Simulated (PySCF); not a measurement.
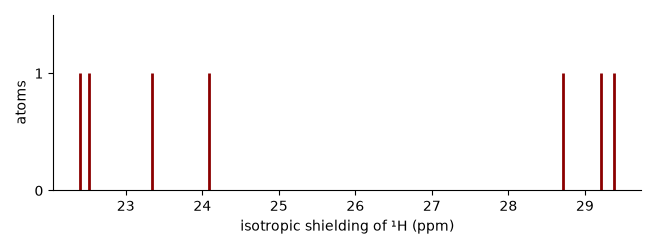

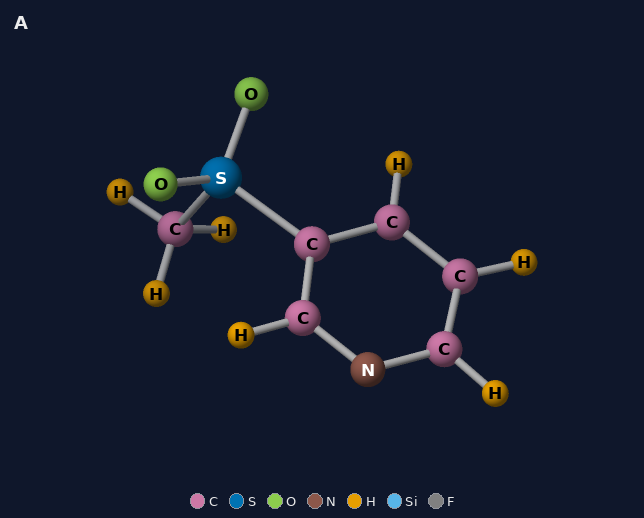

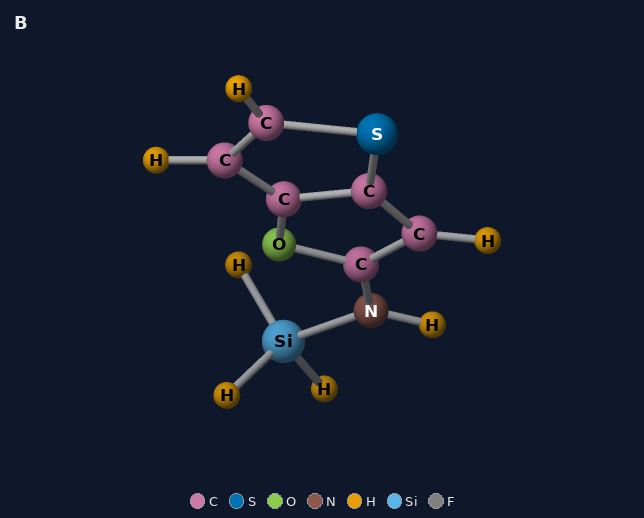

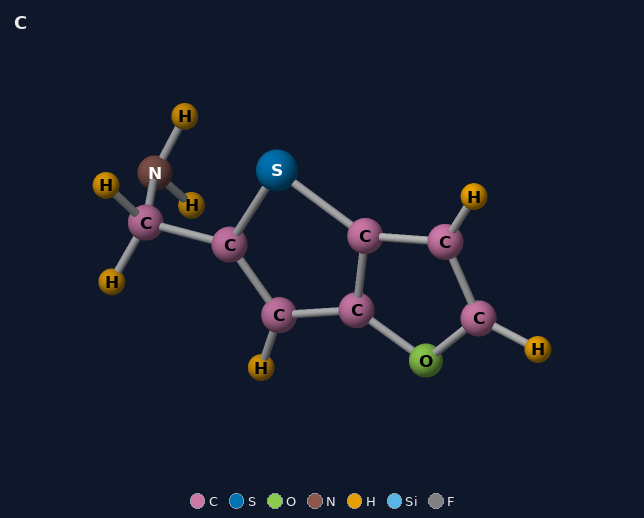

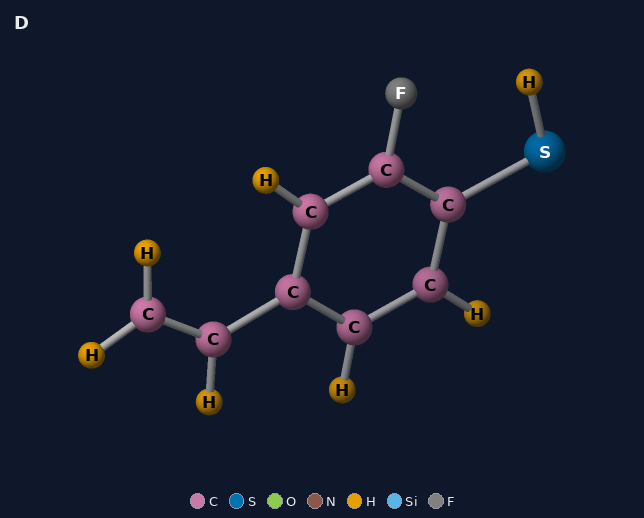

The sticks are computed shieldings of one of the molecules, for one fixed geometry (GFN2-xTB) with near-equal lines merged to their mean. Low shielding means a high chemical shift. Method: GIAO PBE0/pcSseg-1 NMR shielding, non-relativistic, gas phase (PySCF 2.14.0).

> Match the spectrum to a structure.

A, `CS(=O)(=O)c1cccnc1`. Its 7 H atoms give lines at 22.40, 22.52, 23.34, 24.09, 28.72, 29.21, 29.39 ppm.

The geometry is semi-empirical. Around Si such bond lengths and angles can be off by a tenth of an ångström or more and by several degrees, and values that hang on the shape move with them.

Run times: 4 timed runs behind this (PBE0/pcSseg-1 NMR shielding; inputs of 17 atoms) took 36 to 47 s of wall time each, on one thread (processor not recorded).
